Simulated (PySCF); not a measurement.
## Electronic structure of CH₄O₅Si in real space

| atom | x (Å) | y (Å) | z (Å) |
| --- | --- | --- | --- |
| O | 1.4802 | -1.3205 | -1.2230 |
| C | 1.7936 | -0.3454 | -0.6016 |
| O | 0.9944 | 0.4315 | 0.0767 |
| Si | -0.6687 | 0.1731 | 0.2850 |
| O | -0.8761 | -0.6539 | 1.6513 |
| O | -1.3193 | 1.6373 | 0.4492 |
| O | -1.2653 | -0.6192 | -0.9798 |
| H | 2.8354 | 0.0184 | -0.5426 |
| H | -0.8528 | -0.2105 | 2.4953 |
| H | -1.3774 | 2.2291 | -0.2963 |
| H | -0.7387 | -1.3372 | -1.3402 |

Geometry: GFN2-xTB.

Level of theory: PBE0/pcSseg-1, SCF density, gas phase, non-relativistic (PySCF 2.14.0).

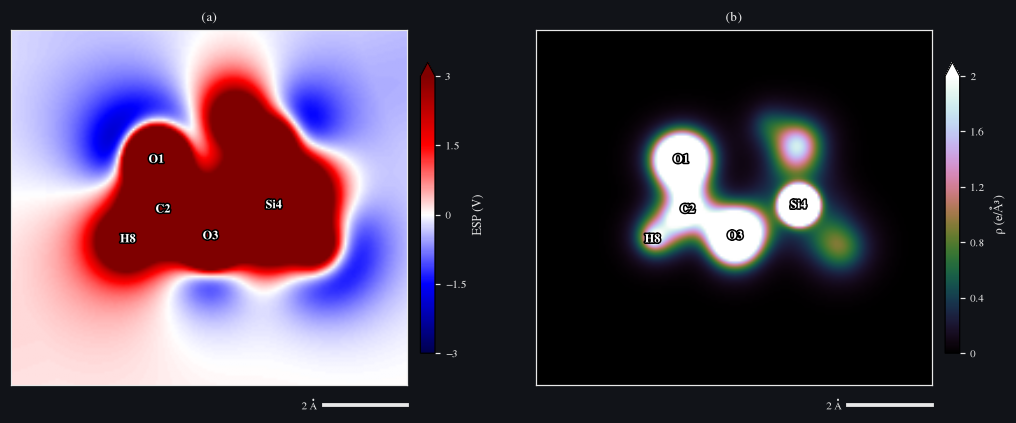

Figure 1. (a) electrostatic potential; (b) electron density on the plane of atoms O1, C2 and H8.

### What do the fields say about this system?

- The section cuts through O, C, Si and H sites.
- C–O (1.20 Å): ρ is about 3.4 e/Å³ halfway.
- C–O (1.30 Å): ρ is about 2.6 e/Å³ halfway.
- Si–O (1.70 Å): ρ is about 1 e/Å³ halfway.
- C–H (1.11 Å): ρ is about 2.1 e/Å³ halfway.
- In this plane, outside the dense part of the molecule, the potential is most negative (−1.8 V) near O1.

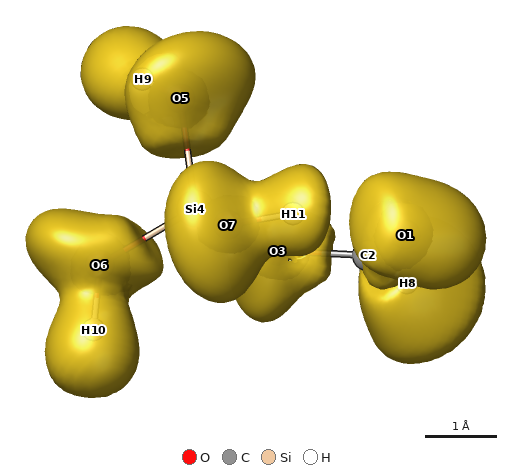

Figure 2. Isosurface of the electron localisation function at 0.75 (yellow), seen at an oblique angle. Core shells and regions of very low density are left out.

### What do the ELF domains correspond to?

At this value the surface marks out one region around a hydrogen nucleus, two regions on O in which the atom's valence shell and bonds are merged and three joined regions spread over several atoms (H, O), in which their bonds and any lone pairs are merged.


C–O (1.20 Å): the ELF peaks at about 0.85 between the atoms (a short, multiple covalent bond). Si–O (1.61 Å): the ELF peaks at about 0.85 between the atoms, as expected for a polar covalent bond.

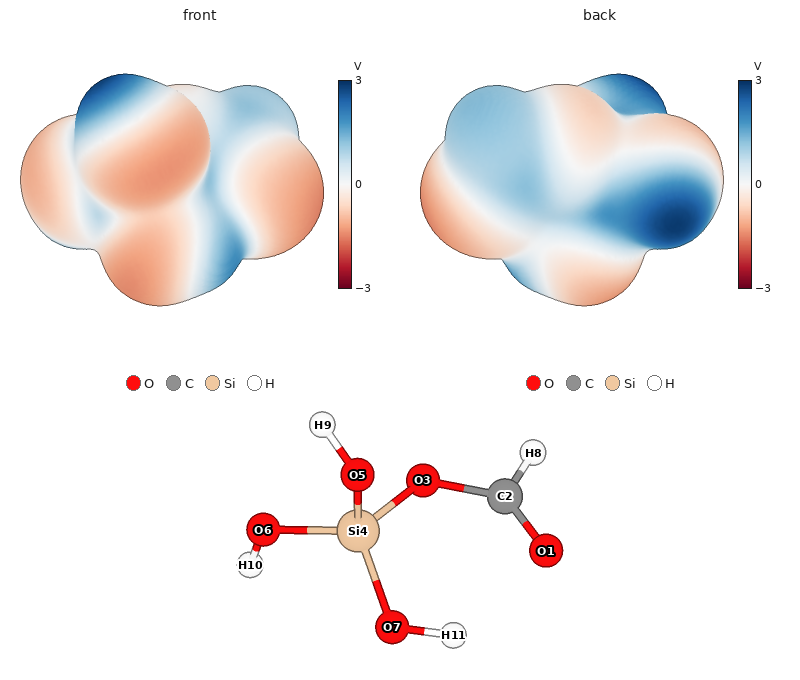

Figure 3. The electrostatic potential painted on the density surface at 0.002 e/bohr³, seen from the front and from behind; the colour scale runs from red (negative) to blue (positive). The bare structure is drawn below in the same view.

### Which sites attract a positive test charge, and which a negative one?

A positive charge is drawn to the negative regions and a negative charge to the positive ones. The most negative region (about −1.4 V, or −32 kcal/mol for a unit charge) lies over O1, the most positive (about +2.8 V, or +65 kcal/mol for a unit charge) over H9 and H10. O1 is a likely acceptor of a hydrogen bond.

Timing: the PBE0/pcSseg-1 NMR shielding run behind this (11 atoms in its input) took 34 s of wall time on one thread of Arm Neoverse N1, with a peak memory of 0.7 GiB. The host was shared with other jobs.
